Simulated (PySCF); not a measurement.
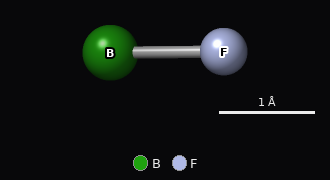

*The input geometry (ball-and-stick view, seen at a tilt).*

# Excited-state calculation, with input and output: BF

BF (13768-60-0), computed with EOM-CCSD/CRENBL, RHF, core potentials crenbl (PySCF 2.14.0).

The geometry was optimised with PW6B95/4-31G.

**Input file (calc.py)**
```python
# 13768-60-0
import numpy
from pyscf import gto, scf, cc

system = gto.Mole()
system.atom = 'start.xyz'
system.charge = 0
system.basis = 'crenbl'
system.verbose = 3
system.spin = 0
system.max_memory = 1860
system.ecp = {'B': 'crenbl', 'F': 'crenbl'}
system.build()

mf = scf.RHF(system)
mf.kernel()

mycc = cc.CCSD(mf)
mycc.kernel()
e_tot = mycc.e_tot
print('E = %.10f Eh' % e_tot)

e, vec = mycc.eomsf_ccsd(nroots=10)
roots = numpy.atleast_1d(e) * 27.211386
print('EOM-SF-CCSD roots (eV)')
for i, w in enumerate(roots, 1):
    print('%3d %10.4f' % (i, w))
```

**File start.xyz**
```
2

B     -0.010903    -0.140614    -0.097124
F     -0.016655    -0.141279     1.216241
```

Command:
```bash
OMP_NUM_THREADS=1 python calc.py
```

**The program's output**
```
converged SCF energy = -26.5545124040058
E(CCSD) = -26.75487007630697  E_corr = -0.2003576723011284
E = -26.7548700763 Eh
EOM-SF-CCSD roots (eV)
  1     3.4467
  2     3.4467
  3     8.6112
  4     9.7150
  5    10.5586
  6    10.5986
  7    11.0196
  8    11.0196
  9    11.9568
 10    12.5348
```

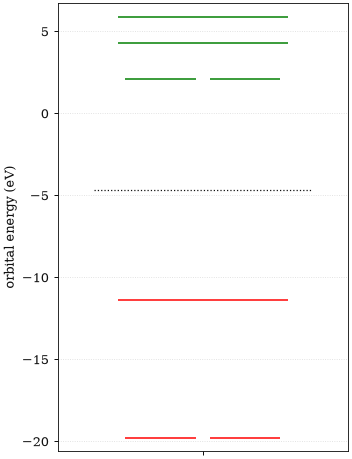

*Orbital energies near the frontier (SCF reference); the dotted line parts filled from empty levels, and levels within 0.02 eV of each other stand side by side.*

Highest filled −11.40 eV, lowest empty 2.10 eV, 13.50 eV apart.

**Results in brief**

- outcome: converged
- total energy: −26.754870 hartree
- SCF energy: −26.554512 hartree
- correlation energy: −0.200358 hartree
- basis functions: 32
- T1 diagnostic: 0.019
- HOMO of the SCF reference: −11.40 eV
- LUMO of the SCF reference: 2.10 eV
- hardware: 1 thread of Intel Xeon @ 2.50GHz (Skylake/Cascade Lake), 189 GiB of memory available, shared host
- wall time: 9.3 s
- peak memory: 0.13 GiB
